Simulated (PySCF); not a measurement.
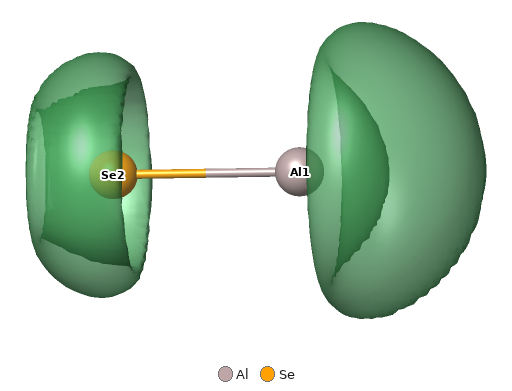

The picture shows: AlSe (doublet). Isosurface of the ELF at 0.8 (green), seen from one side. Core shells and regions of very low density are left out.

Computed with PBE0/def2-TZVPP, non-relativistic Hamiltonian with scalar-relativistic core potentials where named, at a bond length of 2.169 Å in PySCF 2.14.0.

```yaml
atoms:
  - { symbol: Al, position_ang: [0.0000, 0.0000, -1.6215] }
  - { symbol: Se, position_ang: [0.0000, 0.0000, 0.5475] }
```

What do the ELF domains correspond to?

At this value the surface marks out one ring or bowl of non-bonding electrons around Se and one lobe on Al, pointing away from the bonds (non-bonding electrons).

Values along some short contacts:
Al–Se (2.17 Å): the ELF peaks at about 0.70 in the valence shell of Se, 1.1 Å from its nucleus, and is about 0.70 at the midpoint.
